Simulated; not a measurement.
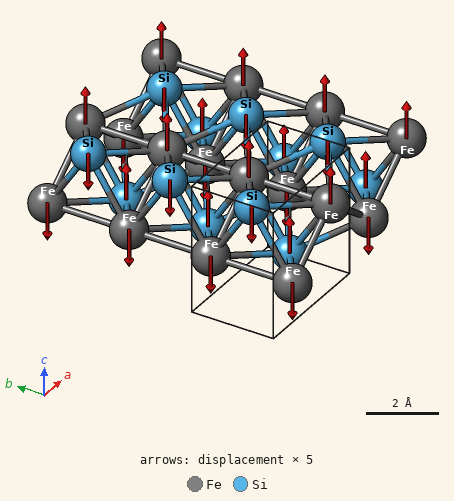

This is a relaxation of crystalline FeSi (built on the AuCd (B19)_51 type) (coarse preliminary run). The starting structure is drawn; red arrows show the displacements (the part carried along by the change of the cell is left out), magnified 5 times.

A ball-and-stick model of the cell of the calculation, repeated 2 × 3 × 1 with one cell outlined, seen from a free direction.

Case: AuCd (B19) type (Pmma, No. 51).

These are results of DFT PBE, scalar-relativistic, plane waves, PAW, not measurements. Set-up: plane-wave cutoff 420 eV; k-point mesh 4 × 6 × 4; occupations gaussian; smearing width 0.1 eV; collinear spin; cell and atoms relaxed; force threshold 0.04 eV/Å; at most 70 steps.

> What happened in the run?

Over 4 accepted moves (5 points after the start) the energy falls by 211 meV per atom. The largest force component goes from 1.2 to 0.0024 eV/Å. Pressure: −8.31 GPa at the start and 0.10 GPa at the end. At 1 point the geometry stayed and the basis and grid were re-selected for the new cell (energy shift of 0.2 meV per atom at most each time). The largest moves relative to the cell, 0.25 Å, are those of Fe atoms. Largest moves by element: Fe 0.25 Å, Si 0.24 Å. The volume changes by −5.8 %, with a 4.044 → 3.909 Å (−3.3 %), b 2.676 → 2.752 Å (+2.8 %), c 4.129 → 3.913 Å (−5.2 %). Some distances before and after: Si–Si 3.275 → 2.766 Å, Fe–Fe 2.544 → 2.765 Å, Si–Si 2.549 → 2.765 Å, Fe–Si 2.479 → 2.390 Å. Within 0.06 Å the space group is Pmma at the start and Pm-3m at the end; at a tighter tolerance small leftover displacements or strains of the cell lower it. The program noted that the starting moments weren't kept. The run may lie on a higher electronic state than the lowest, so the end point isn't shown to be the ground-state structure. The run took 60 s on 1 thread of Arm Neoverse V1, with other jobs on the host, peak memory 0.36 GiB.

Limits of the set-up: the k-point mesh is coarse for a cell with partly filled bands.
